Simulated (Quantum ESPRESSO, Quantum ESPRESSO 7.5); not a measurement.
# Zr2CO2 MXene, 1 layer against a metal electrode, stepped through the charge of the slab

Aim: how the results for Zr2CO2 MXene, 1 layer against a metal electrode change with the charge of the slab.

Method: plane-wave DFT, PBE, GBRV ultrasoft pseudopotentials (geometry by pw.x at PBE-D3(BJ), GBRV ultrasoft), in Quantum ESPRESSO 7.5.

**1. The structure**

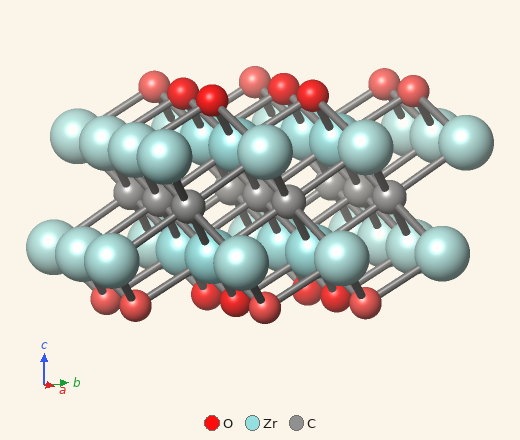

The cell as given, from the side, with the c axis up (oxygen red, zirconium light teal, carbon grey). 2×2×1 cells are drawn. Some periodic images of atoms are drawn too.

The cell holds 5 atoms: 2 O, 2 Zr and 1 C. Cell: a = 3.289 Å, b = 3.289 Å, c = 20.953 Å, α = 90.0°, β = 90.0°, γ = 120.0°. It derives from Zr2CO2. Vacuum lies along c.

Set-up: The slab is relaxed neutral under PBE-D3(BJ), then held. ESM with bc3: vacuum below and a metal electrode about 6 Å above the top atoms. Fermi-Dirac smearing of 0.004 Ry and a dense mesh. Charges are set per cell from the starting area.

Members 2, 3, 4.5, 6, 7 and 8 took the same steps and show in the table alone.

**2. Relaxing cell and ions of the reference**

What the set-up leaves free in this member is relaxed.

The input, ref.relax.in:

```
&control
  prefix = 'ref.relax'
  outdir = './out'
  pseudo_dir = './pseudo'
  nstep = 80
  forc_conv_thr = 0.0004
  calculation = 'vc-relax'
  etot_conv_thr = 1e-06
/
&system
  ibrav = 0
  nat = 5
  ntyp = 3
  ecutwfc = 50
  ecutrho = 250
  vdw_corr = 'grimme-d3'
  dftd3_version = 4
  occupations = 'smearing'
  smearing = 'fd'
  degauss = 0.004
/
&electrons
  conv_thr = 1e-09
  mixing_beta = 0.4
  electron_maxstep = 120
  mixing_mode = 'plain'
/
&ions
/
&cell
  cell_dofree = '2Dxy'
  press_conv_thr = 0.3
/
ATOMIC_SPECIES
  O   15.9990  o_pbe_v1.2.uspp.F.UPF
  Zr  91.2240  zr_pbe_v1.uspp.F.UPF
  C   12.0110  c_pbe_v1.2.uspp.F.UPF
CELL_PARAMETERS angstrom
  3.28900000000000 0.00000000000000 0.00000000000000
  -1.64450000000000 2.84835755304702 0.00000000000000
  0.00000000000000 0.00000000000000 20.95294679561928
ATOMIC_POSITIONS crystal
  O   0.333333333300 0.666666666700 0.381807870656
  Zr  0.666666666700 0.333333333300 0.438063519821
  C   0.000000000000 0.000000000000 0.500000000000
  Zr  0.333333333300 0.666666666700 0.561936480179
  O   0.666666666700 0.333333333300 0.618192129344
K_POINTS automatic
  12 12 1 0 0 0
```

On the command line:

```sh
$ OMP_NUM_THREADS=1 mpirun -n 4 pw.x -nk 4 -in ref.relax.in > ref.relax.out
```

The log of the run:

```text
Program PWSCF v.7.5 starts
[citation notice left out]

     Parallel version (MPI & OpenMP), running on       4 processor cores
     Number of MPI processes:                 4
     Threads/MPI process:                     1

     MPI processes distributed on     1 nodes
[...]
Current dimensions of program PWSCF are:
     Max number of different atomic species (ntypx) = 10
     Max number of k-points (npk) =  40000
     Max angular momentum in pseudopotentials (lmaxx) =  4
     Message from routine setup:
     using ibrav=0 with symmetry is DISCOURAGED, use correct ibrav instead

     K-points division:     npool     =       4
     Subspace diagonalization in iterative solution of the eigenvalue problem:
     a serial algorithm will be used

     G-vector sticks info
     --------------------
     sticks:   dense  smooth     PW     G-vecs:    dense   smooth      PW
     Sum         673     517    163                88531    62975   10447

     Using Slab Decomposition

     bravais-lattice index     =            0
     lattice parameter (alat)  =       6.2153  a.u.
     unit-cell volume          =    1324.6468 (a.u.)^3
     number of atoms/cell      =            5
     number of atomic types    =            3
     number of electrons       =        40.00
     number of Kohn-Sham states=           24
     kinetic-energy cutoff     =      50.0000  Ry
     charge density cutoff     =     250.0000  Ry
     scf convergence threshold =      1.0E-09
     mixing beta               =       0.4000
     number of iterations used =            8  plain     mixing
     energy convergence thresh.=      1.0E-06
     force convergence thresh. =      4.0E-04
     press convergence thresh. =      3.0E-01
     Exchange-correlation= SLA  PW   PBE  PBE
                           (   1   4   3   4   0   0   0)
     nstep                     =           80

     celldm(1)=   6.215309  celldm(2)=   0.000000  celldm(3)=   0.000000
     celldm(4)=   0.000000  celldm(5)=   0.000000  celldm(6)=   0.000000

     crystal axes: (cart. coord. in units of alat)
               a(1) = (   1.000000   0.000000   0.000000 )
               a(2) = (  -0.500000   0.866025   0.000000 )
               a(3) = (   0.000000   0.000000   6.370613 )

     reciprocal axes: (cart. coord. in units 2 pi/alat)
               b(1) = (  1.000000  0.577350 -0.000000 )
               b(2) = (  0.000000  1.154701  0.000000 )
               b(3) = (  0.000000 -0.000000  0.156971 )

     PseudoPot. # 1 for O  read from file:
     ./pseudo/o_pbe_v1.2.uspp.F.UPF
     Pseudo is Ultrasoft + core correction, Zval =  6.0
     Generated by new atomic code, or converted to UPF format
     Using radial grid of  737 points,  5 beta functions with:
                l(1) =   0
                l(2) =   0
                l(3) =   1
                l(4) =   1
                l(5) =   2
     Q(r) pseudized with  8 coefficients,  rinner =    0.900   0.900   0.900
                                                       0.900   0.900

     PseudoPot. # 2 for Zr read from file:
     ./pseudo/zr_pbe_v1.uspp.F.UPF
     Pseudo is Ultrasoft + core correction, Zval = 12.0
     Generated by new atomic code, or converted to UPF format
     Using radial grid of  887 points,  6 beta functions with:
                l(1) =   0
                l(2) =   0
                l(3) =   1
                l(4) =   1
                l(5) =   2
                l(6) =   2
     Q(r) pseudized with  6 coefficients,  rinner =    1.200   1.200   1.200
                                                       1.200   1.200

     PseudoPot. # 3 for C  read from file:
     ./pseudo/c_pbe_v1.2.uspp.F.UPF
     Pseudo is Ultrasoft + core correction, Zval =  4.0
     Generated by new atomic code, or converted to UPF format
     Using radial grid of  721 points,  4 beta functions with:
                l(1) =   0
                l(2) =   0
                l(3) =   1
                l(4) =   1
     Q(r) pseudized with  8 coefficients,  rinner =    1.100   1.100   1.100

     atomic species   valence    mass     pseudopotential
     O                 6.00    15.99900     O ( 1.00)
     Zr               12.00    91.22400     Zr( 1.00)
     C                 4.00    12.01100     C ( 1.00)

     12 Sym. Ops., with inversion, found

   Cartesian axes

     site n.     atom                  positions (alat units)
         1        O      tau(   1) = (  -0.0000000   0.5773503   2.4323503  )
         2        Zr     tau(   2) = (   0.5000000   0.2886751   2.7907332  )
         3        C      tau(   3) = (   0.0000000   0.0000000   3.1853066  )
         4        Zr     tau(   4) = (  -0.0000000   0.5773503   3.5798800  )
         5        O      tau(   5) = (   0.5000000   0.2886751   3.9382629  )

     --------------------------------------------
     DFT-D3 Dispersion Correction (3-body terms):
     --------------------------------------------
       Reference C6 values for interpolation:

         atom   Coordination number   C6
         C          0.000            98.23
         C          0.987            86.49
         C          1.998            58.72
         C          2.999            51.56
         C          3.984            36.41
         O          0.000            31.01
         O          0.993            25.63
         O          1.989            20.74
         Zr         0.000          3645.44
         Zr         1.935          1137.36
         Zr         3.911           917.38

       Values used:

         atom   Coordination number  R0_AB[au]  C6      C8
         O          2.935            2.345     20.74    418.58
         Zr        14.151            3.836    917.38 152111.45
         C          5.966            2.750     36.41   1053.14
         Zr        14.151            3.836    917.38 152111.45
         O          2.935            2.345     20.74    418.58

         Molecular C6 ( Ry / a.u.^6 ) =      5594.04

     number of k points=    19  Fermi-Dirac smearing, width (Ry)=  0.0040
                       cart. coord. in units 2pi/alat
        k(    1) = (   0.0000000   0.0000000   0.0000000), wk =   0.0138889
        k(    2) = (   0.0000000   0.0962250   0.0000000), wk =   0.0833333
        k(    3) = (   0.0000000   0.1924501   0.0000000), wk =   0.0833333
        k(    4) = (   0.0000000   0.2886751   0.0000000), wk =   0.0833333
        k(    5) = (   0.0000000   0.3849002   0.0000000), wk =   0.0833333
        k(    6) = (   0.0000000   0.4811252   0.0000000), wk =   0.0833333
        k(    7) = (   0.0000000  -0.5773503   0.0000000), wk =   0.0416667
[...]
number of bfgs steps    =   1

     enthalpy           old  =    -274.9283990971 Ry
     enthalpy           new  =    -274.9920178973 Ry

     CASE: enthalpy          _new < enthalpy          _old

     new trust radius        =       0.0603670639 bohr
     new conv_thr            =       0.0000000010 Ry

     new unit-cell volume =   1310.52410 a.u.^3 (   194.19964 Ang^3 )
     density =      1.93636 g/cm^3

CELL_PARAMETERS (angstrom)
   3.271420225  -0.000000000   0.000000000
  -1.635710113   2.833133022   0.000000000
   0.000000000   0.000000000  20.952946796

ATOMIC_POSITIONS (crystal)
O                0.3333333333        0.6666666667        0.3862655953
Zr               0.6666666667        0.3333333333        0.4319132791
C               -0.0000000000        0.0000000000        0.5000000000
Zr               0.3333333333        0.6666666667        0.5680867209
O                0.6666666667        0.3333333333        0.6137344047

[...]
NEW-OLD atomic charge density approx. for the potential
     New effective cutoffs (rho, wfc):  252.68   50.54

     Check: negative core charge=   -0.000002

     negative rho (up, down):  1.277E-01 0.000E+00

     total cpu time spent up to now is       47.1 secs

     per-process dynamical memory:   125.8 Mb

     Self-consistent Calculation

     iteration #  1     ecut=    50.00 Ry     beta= 0.40
     Davidson diagonalization with overlap
     ethr =  1.00E-06,  avg # of iterations = 11.9

     negative rho (up, down):  1.276E-01 0.000E+00

     total cpu time spent up to now is       50.9 secs

     total energy              =    -274.99641518 Ry
     estimated scf accuracy    <       0.00301942 Ry

[...]
iteration # 11     ecut=    50.00 Ry     beta= 0.40
[...]
negative rho (up, down):  1.277E-01 0.000E+00

[...]
End of self-consistent calculation

[...]
the Fermi energy is     0.9235 ev

!    total energy              =    -274.99694707 Ry
     estimated scf accuracy    <          5.1E-11 Ry
     smearing contrib. (-TS)   =      -0.00000242 Ry
     internal energy E=F+TS    =    -274.99694465 Ry

     The total energy is F=E-TS. E is the sum of the following terms:
     one-electron contribution =   -2049.76507594 Ry
     hartree contribution      =    1028.85815753 Ry
     xc contribution           =     -53.89749022 Ry
     ewald contribution        =     799.88352386 Ry
     DFT-D3 Dispersion         =      -0.07605988 Ry

     convergence has been achieved in  11 iterations

     negative rho (up, down):  1.277E-01 0.000E+00

     Forces acting on atoms (cartesian axes, Ry/au):

     atom    1 type  1   force =     0.00000000    0.00000000    0.01271157
     atom    2 type  2   force =     0.00000000    0.00000000    0.01212994
     atom    3 type  3   force =    -0.00000000   -0.00000000    0.00000000
     atom    4 type  2   force =     0.00000000    0.00000000   -0.01212994
     atom    5 type  1   force =    -0.00000000   -0.00000000   -0.01271157

     Total force =     0.024848     Total SCF correction =     0.000010

     Computing stress (Cartesian axis) and pressure

     negative rho (up, down):  1.277E-01 0.000E+00
          total   stress  (Ry/bohr**3)                   (kbar)     P=       -4.77
   0.00002181   0.00000000   0.00000000            3.21        0.00        0.00
  -0.00000000   0.00002181   0.00000000           -0.00        3.21        0.00
  -0.00000000  -0.00000000  -0.00014095           -0.00       -0.00      -20.73

     Energy error            =      4.9E-03 Ry
     Gradient error          =      1.3E-02 Ry/Bohr
     Cell gradient error     =      3.2E+00 kbar

     number of scf cycles    =   3
     number of bfgs steps    =   2

     enthalpy           old  =    -274.9920178973 Ry
     enthalpy           new  =    -274.9969470723 Ry

     CASE: enthalpy          _new < enthalpy          _old

     new trust radius        =       0.0167206932 bohr
     new conv_thr            =       0.0000000003 Ry

     new unit-cell volume =   1311.65554 a.u.^3 (   194.36730 Ang^3 )
     density =      1.93469 g/cm^3

CELL_PARAMETERS (angstrom)
   3.272832105  -0.000000000   0.000000000
  -1.636416053   2.834355746   0.000000000
   0.000000000   0.000000000  20.952946796

ATOMIC_POSITIONS (crystal)
O                0.3333333333        0.6666666667        0.3866878849
Zr               0.6666666667        0.3333333333        0.4321214629
C               -0.0000000000        0.0000000000        0.5000000000
Zr               0.3333333333        0.6666666667        0.5678785371
O                0.6666666667        0.3333333333        0.6133121151

[...]
NEW-OLD atomic charge density approx. for the potential
     New effective cutoffs (rho, wfc):  252.46   50.49

     Check: negative core charge=   -0.000002

     negative rho (up, down):  1.271E-01 0.000E+00

     total cpu time spent up to now is       68.7 secs

     per-process dynamical memory:   125.8 Mb

[...]
!    total energy              =    -274.99755192 Ry
[...]
Total force =     0.021476     Total SCF correction =     0.000021
[...]
number of bfgs steps    =   3
[...]
WARNING: bfgs curvature condition failed, Theta= 0.928
     new trust radius        =       0.0183927625 bohr
[...]
!    total energy              =    -274.99814461 Ry
[...]
Total force =     0.017384     Total SCF correction =     0.000012
[...]
number of bfgs steps    =   4
[...]
new trust radius        =       0.0275891437 bohr
[...]
!    total energy              =    -274.99882370 Ry
[...]
Total force =     0.011321     Total SCF correction =     0.000065
[...]
number of bfgs steps    =   5
[...]
new trust radius        =       0.0413837156 bohr
[...]
!    total energy              =    -274.99935890 Ry
[...]
Total force =     0.002532     Total SCF correction =     0.000024
[...]
number of bfgs steps    =   6
[...]
new trust radius        =       0.0170768550 bohr
[...]
!    total energy              =    -274.99941615 Ry
[...]
Total force =     0.000924     Total SCF correction =     0.000003
[...]
number of bfgs steps    =   7
[...]
new trust radius        =       0.0018259674 bohr
[...]
!    total energy              =    -274.99942008 Ry
[...]
Total force =     0.000682     Total SCF correction =     0.000005
[...]
number of bfgs steps    =   8
[...]
new trust radius        =       0.0020085641 bohr
[...]
Self-consistent Calculation

     iteration #  1     ecut=    50.00 Ry     beta= 0.40
     Davidson diagonalization with overlap
     ethr =  1.00E-06,  avg # of iterations =  2.0

     Threshold (ethr) on eigenvalues was too large:
     Diagonalizing with lowered threshold

     Davidson diagonalization with overlap
     ethr =  1.15E-09,  avg # of iterations =  4.5

     negative rho (up, down):  1.286E-01 0.000E+00

     total cpu time spent up to now is      167.9 secs

     total energy              =    -274.99942272 Ry
     estimated scf accuracy    <       0.00000038 Ry

     iteration #  2     ecut=    50.00 Ry     beta= 0.40
[...]
negative rho (up, down):  1.286E-01 0.000E+00

[...]
total energy              =    -274.99942278 Ry
     estimated scf accuracy    <       0.00000018 Ry

     iteration #  3     ecut=    50.00 Ry     beta= 0.40
[...]
[key lines of the parts left out:]
the Fermi energy is     0.9370 ev
convergence has been achieved in   7 iterations
```

The job ended after 3.8 min (4 MPI ranks of Arm Neoverse V2, shared host; peak memory 0.88 GiB; 15 min of CPU time).

The steps of the relaxation:

```csv
step,energy less that of the first step (eV),largest force (eV/Å),volume (Å³)
1,0.0000,4.8972,196.29
2,-0.8656,1.1361,194.96
3,-0.9326,0.3268,194.20
4,-0.9409,0.2809,194.37
5,-0.9489,0.2260,194.62
6,-0.9582,0.1482,195.08
7,-0.9655,0.0387,195.86
8,-0.9662,0.0162,196.30
9,-0.9663,0.0114,196.40
10,-0.9663,0.0027,196.50
11,-0.9663,0.0001,196.53
12,-0.9664,0.0001,196.53
```

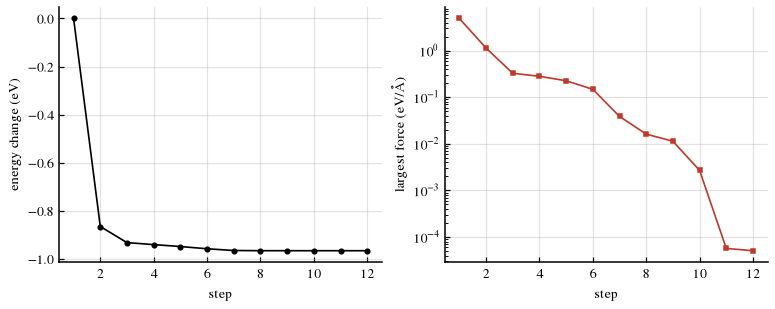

Energy and largest force along the relaxation.

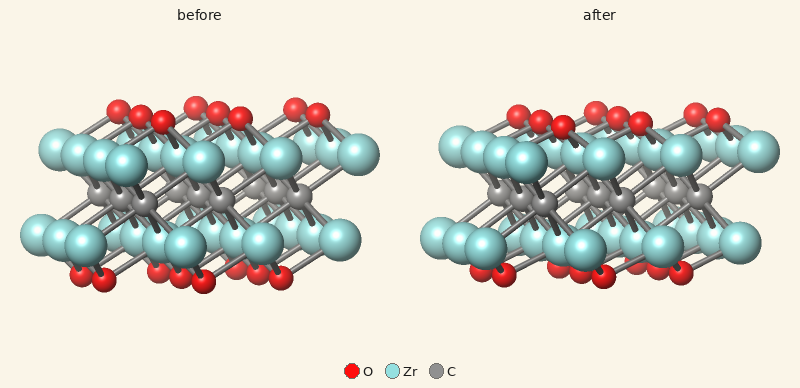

The structure before and after the relaxation, drawn at the same scale.

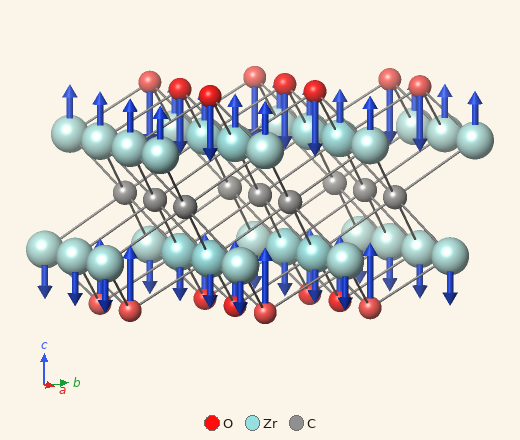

Displacements in the relaxation, exaggerated, measured against the changing cell; the longest in the cell stands for 0.16 Å. 2×2×1 cells are drawn. Some periodic images of atoms are drawn too.

```csv
cell as run,before,after,change
a (Å),3.289,3.291,+0.1 %
b (Å),3.289,3.291,+0.1 %
```

The atoms that moved most (Å, along periodic axes as changes of fractional coordinates times the final cell, across vacuum about the mean position):

```csv
atom,dx,dy,dz,length
O1,0.000,0.000,0.158,0.158
O5,0.000,0.000,-0.158,0.158
Zr2,0.000,0.000,-0.096,0.096
Zr4,0.000,0.000,0.096,0.096
```

The relaxed structure:

```xyz
5
Lattice="3.2910 0.0000 0.0000 -1.6455 2.8501 0.0000 0.0000 0.0000 20.9529" Properties=species:S:1:pos:R:3
O     0.0000    1.9001    8.1576
Zr    1.6455    0.9500    9.0825
C     0.0000    0.0000   10.4765
Zr    0.0000    1.9001   11.8704
O     1.6455    0.9500   12.7954
```

 The last row is no step: it is a fresh SCF in the final cell with a new plane-wave basis, -0 meV from the row before.

Numbers from this step:

| Property | Result |
| --- | --- |
| free energy | -3741.5578 eV |
| Fermi energy | 0.9373 eV |

(Continued in part 2 of 3.)

[Logs are printed without paths, hosts, clocks, repeated set-up lines and the standing remarks that a program may print on its own settings, such as how far it seeks lower states.]

[Hosts, paths, dates, database ids (printed as entryN), source tags and the programs' standing remarks are cut or masked in the printed files.]

[Maps of the electrostatic potential energy from the unnamed code leave out the sawtooth potential of an applied field or a dipole correction, so their vacuum need not be flat; planar profiles and work functions include it.]
